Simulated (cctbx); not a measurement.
# Structure factors of CuI: free atoms against the crystal

CuI in the hexagonal space group P6₃mc, with a = 4.318 Å and c = 7.065 Å. Static structure factors of the conventional cell, from a density by PBE in GPAW (a 450 eV cutoff and 5 × 5 × 3 k-points), are set against those of free spherical atoms at the same places. The geometry is the one relaxed with PBE. The right panel gives the relative changes of the structure factors for X-rays and for electrons, without the weakest reflections.

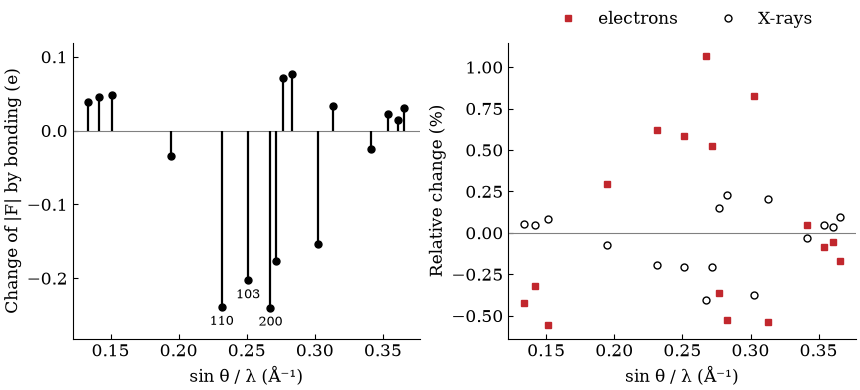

Among the reflections shown the largest change is on 200: |F| goes from 59.28 to 59.04 e, a change of −0.4 %. Electrons feel the nuclei and the electrons together, and at low angles the two nearly cancel, so the same change of density weighs more: for electrons the structure factor of 200 changes by 1.1 %, for X-rays by −0.4 %.

| reflection | d (Å) | free atoms (e) | crystal (e) | change (e) |
| --- | --- | --- | --- | --- |
| 100 | 3.740 | 72.73 | 72.77 | 0.039 |
| 002 | 3.532 | 105.07 | 105.12 | 0.046 |
| 101 | 3.305 | 57.58 | 57.62 | 0.048 |
| 102 | 2.568 | 48.44 | 48.41 | −0.035 |
| 110 | 2.159 | 125.26 | 125.02 | −0.239 |
| 103 | 1.993 | 98.46 | 98.25 | −0.203 |
| 200 | 1.870 | 59.28 | 59.04 | −0.240 |
| 112 | 1.842 | 86.28 | 86.10 | −0.176 |

CuI normally takes another structure (F4̄3m).

Unless a measurement is named, the values are calculated.

Wall times in the study that this comes from, which may hold more runs than are used here (CuI), on shared hosts:

| program | run | level | atoms | k-mesh | cutoff | hardware | wall time |
| --- | --- | --- | --- | --- | --- | --- | --- |
| GPAW | SCF and density | PBE | 4 | 5×5×3 | 450 eV | 4 MPI ranks of Arm Neoverse N1 | 13 s |
| cctbx | structure factors | – | – | – | – | 1 thread of Arm Neoverse N1 | 0.41 s |

Each time is that of one step. Some steps read the files of earlier runs, which need not all be listed here.
